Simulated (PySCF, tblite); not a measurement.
# CH5BO2: metal-cation adducts, part 2 of 3

tblite 0.8.0 and PySCF 2.14.0. Atoms count from 0. Earlier steps stand in the parts before.

## 9. Relaxing the molecule at PBE0-D3(BJ)/def2-SVP

This step treats CH5BKO2+, `CB(O)O.[K+]`.

The job: settings as JSON, then the geometry in Å.

```
{"job": {"xc": "PBE0", "basis": "def2-SVP", "d3": "d3bj", "grid": 1, "kind": "geom"}, "charge": 1, "multiplicity": 1}
C     -0.885284     0.009172     0.010949
B      0.685524    -0.210449    -0.079655
O      1.262949    -1.430678    -0.298615
O      1.605837     0.788432     0.072244
H     -1.178282     1.043095    -0.148784
H     -1.427982    -0.599902    -0.707733
H     -1.251396    -0.274710     0.996667
H      0.617702    -2.135629    -0.399562
H      1.203917     1.646046     0.234734
K      3.509976    -0.623662    -0.235737
```

The log of the run:

```text
step   0  E = -815.67187019  max force = 0.032274
step   1  E = -815.68078674  max force = 0.003295
step   2  E = -815.68089405  max force = 0.000693
step   3  E = -815.68091651  max force = 0.000492
step   4  E = -815.68092788  max force = 0.000338
optimisation converged
```

It took 14 s on 1 thread of Arm Neoverse V2, shared host.

Step by step:

| step | energy from step 0 (eV) | largest force component (eV/Å) |
| --- | --- | --- |
| 0 | 0.0000 | 1.6596 |
| 1 | -0.2426 | 0.1694 |
| 2 | -0.2456 | 0.0356 |
| 3 | -0.2462 | 0.0253 |
| 4 | -0.2465 | 0.0174 |

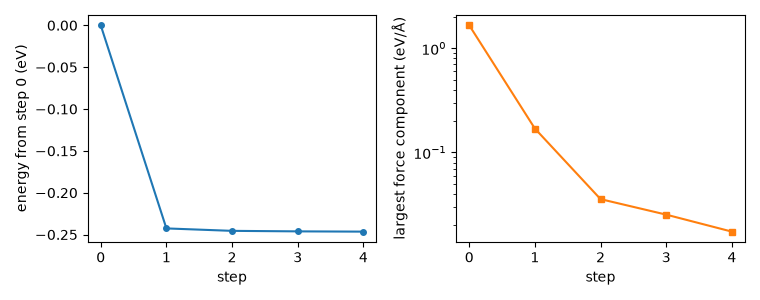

Energy and force, step by step.

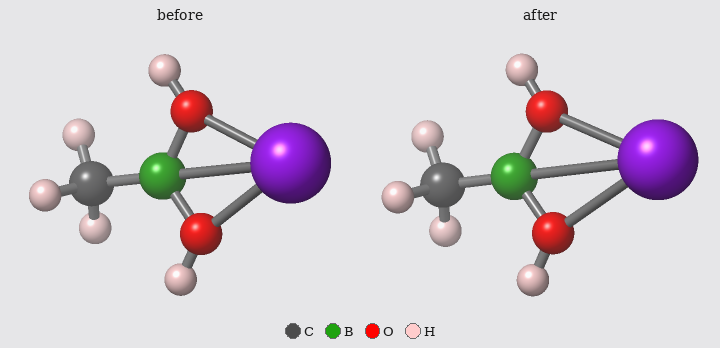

The geometry before (left) and after (right).

Close pairs (by a distance rule), those that changed most:

| bond | before (Å) | after (Å) | change (Å) |
| --- | --- | --- | --- |
| B1–K9 | 2.859 | 3.191 | +0.332 |
| O3–K9 | 2.391 | 2.659 | +0.269 |
| O2–K9 | 2.388 | 2.656 | +0.268 |
| C0–B1 | 1.589 | 1.561 | -0.028 |
| C0–H6 | 1.089 | 1.104 | +0.015 |
| C0–H5 | 1.087 | 1.101 | +0.014 |
| C0–H4 | 1.086 | 1.100 | +0.013 |
| B1–O2 | 1.368 | 1.378 | +0.011 |

The final coordinates are the input of the step that follows.

| at the end point | value |
| --- | --- |
| point group (found at 0.08 Å tolerance) | C1 |
| rotational constants (GHz, main isotopes) | 9.746, 1.683, 1.448 |

## 10. Harmonic vibrations (CH5BKO2+): PBE0-D3(BJ)/def2-SVP

The job: settings as JSON, then the geometry in Å.

```
{"job": {"xc": "PBE0", "basis": "def2-SVP", "d3": "d3bj", "grid": 2, "kind": "hessian"}, "charge": 1, "multiplicity": 1}
C     -0.918390    -0.008813     0.051017
B      0.624789    -0.193146    -0.094389
O      1.250009    -1.409879    -0.262816
O      1.553845     0.821726    -0.041334
H     -1.253367     1.029168    -0.088994
H     -1.478672    -0.641129    -0.655511
H     -1.232140    -0.317264     1.063674
H      0.645926    -2.158619    -0.310445
H      1.169735     1.697092     0.076767
K      3.782050    -0.607828    -0.292750
```

The log of the run:

```text
coarse grid: 9856 points
cycle   1  E = -815.5215209361  dE =  5.473e-01  |g| = 8.217e-01  |ddm| = 3.076e+00
cycle   2  E = -815.4109667695  dE =  1.106e-01  |g| = 1.128e+00  |ddm| = 1.308e+00
cycle   3  E = -815.6479039231  dE = -2.369e-01  |g| = 7.967e-02  |ddm| = 7.957e-01
cycle   4  E = -815.6491946826  dE = -1.291e-03  |g| = 2.709e-02  |ddm| = 8.143e-02
cycle   5  E = -815.6493797113  dE = -1.850e-04  |g| = 3.275e-03  |ddm| = 2.381e-02
cycle   6  E = -815.6493817809  dE = -2.070e-06  |g| = 6.838e-04  |ddm| = 2.939e-03
final grid: 84376 points
cycle   7  E = -815.6808585893  dE = -3.593e-05  |g| = 6.750e-03  |ddm| = 1.805e-02
cycle   8  E = -815.6808514795  dE =  7.110e-06  |g| = 9.050e-03  |ddm| = 1.114e-02
cycle   9  E = -815.6808686136  dE = -1.713e-05  |g| = 6.576e-04  |ddm| = 6.281e-03
cycle  10  E = -815.6808687016  dE = -8.797e-08  |g| = 1.151e-04  |ddm| = 5.645e-04
cycle  11  E = -815.6808687046  dE = -2.969e-09  |g| = 2.558e-05  |ddm| = 1.027e-04
cycle  12  E = -815.6808687047  dE = -9.891e-11  |g| = 1.292e-05  |ddm| = 2.519e-05
cycle  13  E = -815.6808687047  dE = -3.160e-11  |g| = 1.681e-06  |ddm| = 8.945e-06
converged SCF energy = -815.6808687047

mode    cm-1
  1      31.3
  2      73.6
  3     145.6
  4     180.8
  5     357.9
  6     478.3
  7     508.9
  8     534.5
  9     593.3
 10     801.2
 11     849.9
 12     900.3
 13    1033.7
 14    1043.9
 15    1298.0
 16    1372.6
 17    1414.7
 18    1437.2
 19    1450.2
 20    3058.8
 21    3145.0
 22    3171.6
 23    3912.3
 24    3914.4
ZPE 189.657  H(298)-E 211.066  G(298)-E 107.021 kJ/mol  S 348.97 J/(mol K)
```

It took 1.8 min on 1 thread of Arm Neoverse V2, shared host; peak memory 1.5 GiB.

Zero-point energy 189.66 kJ/mol (xTB gave 181.33).

## 11. Single point (CH₅BKO₂+): wB97X-D3(BJ)/def2-TZVP

Geometry: PBE0-D3(BJ)/def2-SVP.

The job, as its differences from that of step 10:

```diff
@@ -1,2 +1,2 @@
-{"job": {"xc": "PBE0", "basis": "def2-SVP", "d3": "d3bj", "grid": 2, "kind": "hessian"}, "charge": 1, "multiplicity": 1}
+{"job": {"kind": "sp", "xc": "wB97X", "basis": "def2-TZVP", "d3": "d3bj", "grid": 2}, "charge": 1, "multiplicity": 1}
 C     -0.918390    -0.008813     0.051017
```

The log of the run:

```text
coarse grid: 9856 points
cycle   1  E = -816.3695515980  dE =  6.641e-01  |g| = 8.101e-01  |ddm| = 2.187e+00
cycle   2  E = -816.3788150635  dE = -9.263e-03  |g| = 8.389e-01  |ddm| = 7.296e-01
cycle   3  E = -816.4905142938  dE = -1.117e-01  |g| = 4.605e-02  |ddm| = 3.525e-01
cycle   4  E = -816.4910626648  dE = -5.484e-04  |g| = 1.764e-02  |ddm| = 5.346e-02
cycle   5  E = -816.4911417888  dE = -7.912e-05  |g| = 4.155e-03  |ddm| = 1.695e-02
cycle   6  E = -816.4911466388  dE = -4.850e-06  |g| = 7.721e-04  |ddm| = 4.260e-03
final grid: 84376 points
cycle   7  E = -816.4858635720  dE = -8.063e-05  |g| = 3.878e-03  |ddm| = 3.589e-02
cycle   8  E = -816.4858645134  dE = -9.414e-07  |g| = 3.075e-03  |ddm| = 3.921e-03
cycle   9  E = -816.4858660868  dE = -1.573e-06  |g| = 5.341e-04  |ddm| = 1.476e-03
cycle  10  E = -816.4858661338  dE = -4.695e-08  |g| = 1.633e-04  |ddm| = 3.898e-04
cycle  11  E = -816.4858661399  dE = -6.108e-09  |g| = 2.415e-05  |ddm| = 1.331e-04
converged SCF energy = -816.4858661399
```

Run time: 5.5 s. Hardware: 1 thread of Arm Neoverse V2, shared host; peak memory 0.79 GiB.

## 12. Geometry optimisation with GFN2-xTB

This step treats CH₅BNaO₂+, `CB(O)O.[Na+]`.

The job: settings as JSON, then the geometry in Å.

```
{"job": {"kind": "relax", "xc": "GFN2-xTB", "basis": "xTB"}, "charge": 1, "multiplicity": 1}
C     -0.929000    -0.007900     0.006000
B      0.629700     0.023900    -0.055200
O      1.390300    -1.122200    -0.232900
O      1.370000     1.160600     0.143100
H     -1.403900     0.981900    -0.149400
H     -1.387100    -0.699400    -0.735100
H     -1.282900    -0.338500     0.993700
H      0.835200    -1.880900    -0.366300
H      0.830800     1.912600     0.301000
Na     3.714900    -1.722000    -0.428700
```

The log of the run:

```text
step      E/eV     max force
  0    -380.85768    1.867
  1    -380.91951    0.746
  2    -380.93217    0.445
  3    -380.94365    0.448
  4    -380.96722    0.807
  5    -380.99585    0.779
  6    -381.02493    0.679
  7    -381.06200    0.712
  8    -381.12142    0.896
  9    -381.17883    0.800
 10    -381.21609    0.514
 11    -381.24147    0.449
 12    -381.27648    0.796
 13    -381.32615    1.039
 14    -381.36573    0.797
 15    -381.39562    0.507
 16    -381.41111    0.384
 17    -381.42510    0.340
 18    -381.43371    0.357
 19    -381.44367    0.284
 20    -381.45210    0.239
 21    -381.45980    0.282
 22    -381.46681    0.351
 23    -381.47487    0.371
 24    -381.48328    0.290
 25    -381.49034    0.268
 26    -381.49460    0.213
 27    -381.49669    0.125
 28    -381.49804    0.109
 29    -381.49987    0.175
 30    -381.50191    0.231
 31    -381.50342    0.170
 32    -381.50410    0.070
 33    -381.50444    0.053
 34    -381.50475    0.072
 35    -381.50497    0.067
 36    -381.50507    0.027
 37    -381.50511    0.015
 38    -381.50512    0.014
 39    -381.50514    0.013
 40    -381.50515    0.009
```

Step by step: (not every step is listed)

| step | energy from step 0 (eV) | largest force (eV/Å) |
| --- | --- | --- |
| 0 | 0.0000 | 1.8670 |
| 1 | -0.0618 | 0.7461 |
| 2 | -0.0745 | 0.4452 |
| 3 | -0.0860 | 0.4484 |
| 4 | -0.1095 | 0.8072 |
| 5 | -0.1382 | 0.7795 |
| 6 | -0.1672 | 0.6790 |
| 7 | -0.2043 | 0.7121 |
| 8 | -0.2637 | 0.8962 |
| 10 | -0.3584 | 0.5137 |
| 12 | -0.4188 | 0.7963 |
| 14 | -0.5080 | 0.7968 |
| 16 | -0.5534 | 0.3842 |
| 18 | -0.5760 | 0.3572 |
| 20 | -0.5944 | 0.2395 |
| 22 | -0.6091 | 0.3514 |
| 24 | -0.6256 | 0.2898 |
| 26 | -0.6369 | 0.2131 |
| 28 | -0.6404 | 0.1087 |
| 30 | -0.6442 | 0.2308 |
| 32 | -0.6464 | 0.0700 |
| 34 | -0.6471 | 0.0716 |
| 35 | -0.6473 | 0.0667 |
| 36 | -0.6474 | 0.0267 |
| 37 | -0.6474 | 0.0151 |
| 38 | -0.6474 | 0.0141 |
| 39 | -0.6475 | 0.0134 |
| 40 | -0.6475 | 0.0091 |

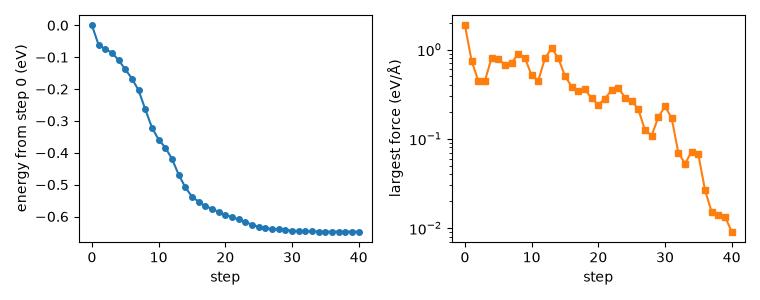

Energy and force, step by step.

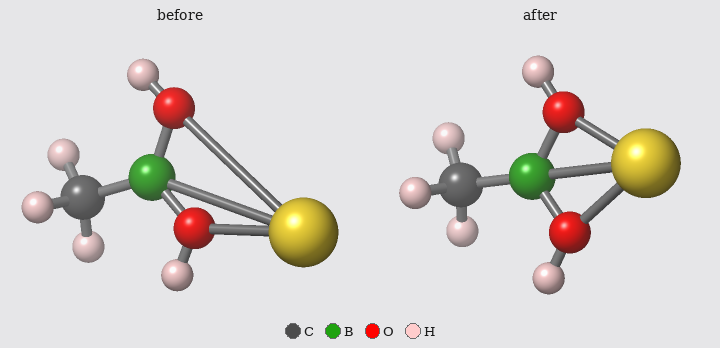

The geometry before (left) and after (right).

Close pairs (by a distance rule), those that changed most:

| bond | before (Å) | after (Å) | change (Å) |
| --- | --- | --- | --- |
| O3–Na9 | 3.760 | 2.090 | -1.669 |
| B1–Na9 | 3.565 | 2.531 | -1.034 |
| O2–Na9 | 2.409 | 2.090 | -0.319 |
| C0–H5 | 1.112 | 1.087 | -0.025 |
| C0–B1 | 1.560 | 1.584 | +0.024 |
| O3–H8 | 0.939 | 0.961 | +0.023 |
| C0–H4 | 1.109 | 1.086 | -0.022 |
| B1–O2 | 1.387 | 1.370 | -0.017 |

The next job starts from the end point, and lists it.

## 13. Vibrational analysis with GFN2-xTB

The job: settings as JSON, then the geometry in Å.

```
{"job": {"kind": "ir", "xc": "GFN2-xTB", "basis": "xTB"}, "charge": 1, "multiplicity": 1}
C     -0.899074    -0.007432     0.007404
B      0.671271    -0.199005    -0.078877
O      1.286732    -1.403171    -0.296884
O      1.587069     0.806555     0.077194
H     -1.211496     1.021015    -0.150313
H     -1.431047    -0.624515    -0.712355
H     -1.263978    -0.299064     0.991438
H      0.666444    -2.130679    -0.398414
H      1.183608     1.663739     0.239976
Na     3.178420    -0.519289    -0.203095
```

The log of the run:

```text
mode    cm-1     km/mol
  1     -29.0      0.95
  2      83.6     17.33
  3     170.4      6.72
  4     199.1     26.24
  5     326.3      9.98
  6     432.7     19.50
  7     467.3      1.68
  8     562.4      0.52
  9     616.7    330.28
 10     767.6      3.07
 11     879.5    162.45
 12     882.1     14.87
 13     980.5    354.54
 14    1008.4     62.44
 15    1238.5    273.01
 16    1245.4    394.33
 17    1389.6     16.78
 18    1460.4      7.82
 19    1472.0      8.35
 20    3018.4      3.31
 21    3046.2      6.04
 22    3056.5      4.24
 23    3565.1     26.52
 24    3567.6     95.19
ZPE 182.224  H(298)-E 203.675  G(298)-E 101.682 kJ/mol  S 342.09 J/(mol K)
```

Which atoms move in the most intense modes:

| cm⁻¹ | km/mol | atoms |
| --- | --- | --- |
| 617 | 330.3 | H7 49 %, H8 43 % |
| 880 | 162.4 | H6 35 %, B1 20 %, C0 18 %, H4 14 % |
| 980 | 354.5 | H8 36 %, H7 32 %, O2 14 %, O3 13 % |
| 1008 | 62.4 | H7 40 %, H8 36 % |
| 1238 | 273.0 | B1 65 % |
| 1245 | 394.3 | B1 61 %, O3 12 % |
| 3565 | 26.5 | H7 73 %, H8 21 % |
| 3568 | 95.2 | H8 73 %, H7 21 % |

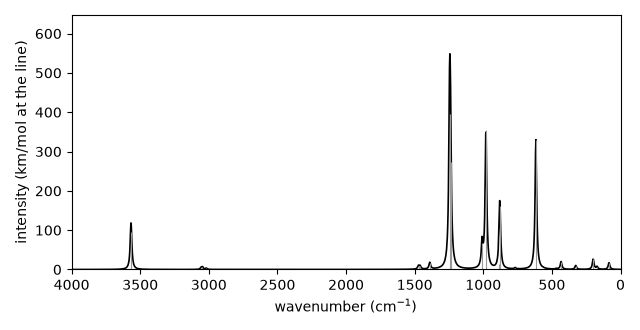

The infrared spectrum from these modes, unscaled. Lines are broadened to a width of 14 cm⁻¹ (Lorentzian).

## 14. Relaxing the molecule at PBE0-D3(BJ)/def2-SVP

This step treats CH5BNaO2+, `CB(O)O.[Na+]`.

The job, as its differences from that of step 13:

```diff
@@ -1,2 +1,2 @@
-{"job": {"kind": "ir", "xc": "GFN2-xTB", "basis": "xTB"}, "charge": 1, "multiplicity": 1}
+{"job": {"xc": "PBE0", "basis": "def2-SVP", "d3": "d3bj", "grid": 1, "kind": "geom"}, "charge": 1, "multiplicity": 1}
 C     -0.899074    -0.007432     0.007404
```

The log of the run:

```text
step   0  E = -378.11151977  max force = 0.032626
step   1  E = -378.11742503  max force = 0.006798
step   2  E = -378.11839118  max force = 0.002860
step   3  E = -378.11856284  max force = 0.001630
step   4  E = -378.11859356  max force = 0.000248
step   5  E = -378.11859980  max force = 0.000207
optimisation converged
```

Run time: 13 s. Hardware: 1 thread of Arm Neoverse V2, shared host.

Relaxation path:

| step | energy from step 0 (eV) | largest force component (eV/Å) |
| --- | --- | --- |
| 0 | 0.0000 | 1.6777 |
| 1 | -0.1607 | 0.3496 |
| 2 | -0.1870 | 0.1471 |
| 3 | -0.1917 | 0.0838 |
| 4 | -0.1925 | 0.0128 |
| 5 | -0.1927 | 0.0106 |

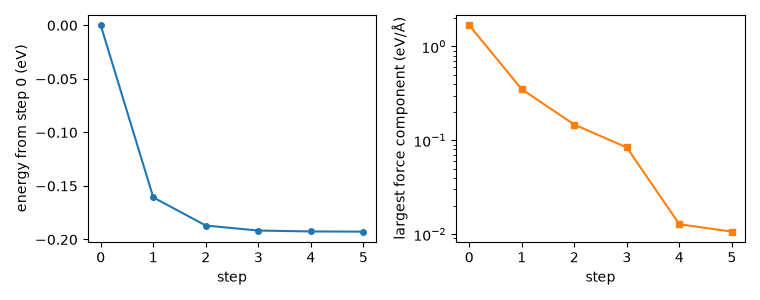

Energy and largest force along the relaxation.

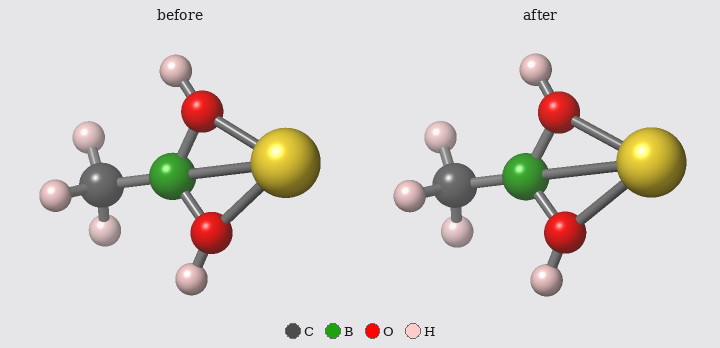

Before and after, at one scale.

Close pairs (by a distance rule), those that changed most:

| bond | before (Å) | after (Å) | change (Å) |
| --- | --- | --- | --- |
| B1–Na9 | 2.531 | 2.794 | +0.264 |
| O3–Na9 | 2.090 | 2.286 | +0.196 |
| O2–Na9 | 2.090 | 2.280 | +0.189 |
| C0–B1 | 1.584 | 1.556 | -0.029 |
| C0–H6 | 1.089 | 1.104 | +0.015 |
| C0–H5 | 1.087 | 1.101 | +0.014 |
| C0–H4 | 1.086 | 1.099 | +0.013 |
| B1–O2 | 1.370 | 1.381 | +0.011 |

The next job starts from the end point, and lists it.

| at the end point | value |
| --- | --- |
| point group (found at 0.08 Å tolerance) | C1 |
| rotational constants (GHz, main isotopes) | 9.877, 2.659, 2.123 |

## 15. Harmonic vibrations (CH5BNaO2+): PBE0-D3(BJ)/def2-SVP

The job: settings as JSON, then the geometry in Å.

```
{"job": {"xc": "PBE0", "basis": "def2-SVP", "d3": "d3bj", "grid": 2, "kind": "hessian"}, "charge": 1, "multiplicity": 1}
C     -0.929466    -0.004638     0.039117
B      0.610223    -0.185719    -0.088586
O      1.258915    -1.390474    -0.276322
O      1.556428     0.814702    -0.001312
H     -1.261046     1.033708    -0.102950
H     -1.480476    -0.636919    -0.674060
H     -1.252562    -0.314530     1.048355
H      0.686030    -2.161753    -0.352710
H      1.207850     1.702842     0.134034
Na     3.376262    -0.546354    -0.251432
```

The log of the run:

```text
coarse grid: 9072 points
cycle   1  E = -377.9476807970  dE =  6.058e-01  |g| = 7.967e-01  |ddm| = 2.956e+00
cycle   2  E = -377.8489611910  dE =  9.872e-02  |g| = 1.081e+00  |ddm| = 1.206e+00
cycle   3  E = -378.0654380897  dE = -2.165e-01  |g| = 7.620e-02  |ddm| = 7.248e-01
cycle   4  E = -378.0666075475  dE = -1.169e-03  |g| = 2.641e-02  |ddm| = 7.726e-02
cycle   5  E = -378.0667835007  dE = -1.760e-04  |g| = 2.952e-03  |ddm| = 2.287e-02
cycle   6  E = -378.0667851560  dE = -1.655e-06  |g| = 6.219e-04  |ddm| = 2.636e-03
final grid: 83008 points
cycle   7  E = -378.1186127851  dE = -2.665e-05  |g| = 7.216e-03  |ddm| = 1.721e-02
cycle   8  E = -378.1186045632  dE =  8.222e-06  |g| = 9.692e-03  |ddm| = 1.152e-02
cycle   9  E = -378.1186238415  dE = -1.928e-05  |g| = 6.439e-04  |ddm| = 6.546e-03
cycle  10  E = -378.1186239231  dE = -8.159e-08  |g| = 1.328e-04  |ddm| = 5.544e-04
cycle  11  E = -378.1186239273  dE = -4.148e-09  |g| = 1.694e-05  |ddm| = 1.143e-04
cycle  12  E = -378.1186239273  dE = -5.434e-11  |g| = 7.096e-06  |ddm| = 1.661e-05
converged SCF energy = -378.1186239273

mode    cm-1
  1     -19.5
  2      93.7
  3     181.0
  4     256.1
  5     359.2
  6     477.4
  7     523.3
  8     527.1
  9     589.9
 10     807.4
 11     847.1
 12     898.2
 13    1031.5
 14    1041.0
 15    1298.7
 16    1355.4
 17    1418.1
 18    1433.1
 19    1448.4
 20    3061.5
 21    3148.3
 22    3177.4
 23    3907.0
 24    3910.4
ZPE 190.271  H(298)-E 211.180  G(298)-E 109.724 kJ/mol  S 340.29 J/(mol K)
```

It took 85 s on 1 thread of Arm Neoverse V2, shared host; peak memory 1.4 GiB.

Zero-point energy 190.27 kJ/mol (xTB gave 182.22). The log holds an imaginary mode, so this geometry is no minimum and the value is not that of one.

## 16. Single point (CH5BNaO2+): wB97X-D3(BJ)/def2-TZVP

Geometry: PBE0-D3(BJ)/def2-SVP.

The job, as its differences from that of step 15:

```diff
@@ -1,2 +1,2 @@
-{"job": {"xc": "PBE0", "basis": "def2-SVP", "d3": "d3bj", "grid": 2, "kind": "hessian"}, "charge": 1, "multiplicity": 1}
+{"job": {"kind": "sp", "xc": "wB97X", "basis": "def2-TZVP", "d3": "d3bj", "grid": 2}, "charge": 1, "multiplicity": 1}
 C     -0.929466    -0.004638     0.039117
```

The log of the run:

```text
coarse grid: 9072 points
cycle   1  E = -378.7323024019  dE =  7.273e-01  |g| = 7.875e-01  |ddm| = 2.129e+00
cycle   2  E = -378.7451075828  dE = -1.281e-02  |g| = 7.980e-01  |ddm| = 6.942e-01
cycle   3  E = -378.8453564128  dE = -1.002e-01  |g| = 4.768e-02  |ddm| = 3.287e-01
cycle   4  E = -378.8459307863  dE = -5.744e-04  |g| = 1.761e-02  |ddm| = 5.608e-02
cycle   5  E = -378.8460068109  dE = -7.602e-05  |g| = 3.897e-03  |ddm| = 1.734e-02
cycle   6  E = -378.8460111067  dE = -4.296e-06  |g| = 8.119e-04  |ddm| = 4.007e-03
final grid: 83008 points
cycle   7  E = -378.8491625532  dE = -7.697e-05  |g| = 4.105e-03  |ddm| = 3.633e-02
cycle   8  E = -378.8491636953  dE = -1.142e-06  |g| = 3.069e-03  |ddm| = 4.087e-03
cycle   9  E = -378.8491652386  dE = -1.543e-06  |g| = 5.860e-04  |ddm| = 1.496e-03
cycle  10  E = -378.8491652917  dE = -5.312e-08  |g| = 1.787e-04  |ddm| = 3.438e-04
cycle  11  E = -378.8491652980  dE = -6.240e-09  |g| = 2.573e-05  |ddm| = 1.203e-04
converged SCF energy = -378.8491652980
```

Run time: 5.2 s. Hardware: 1 thread of Arm Neoverse V2, shared host; peak memory 0.77 GiB.

(Continued in part 3 of 3.)
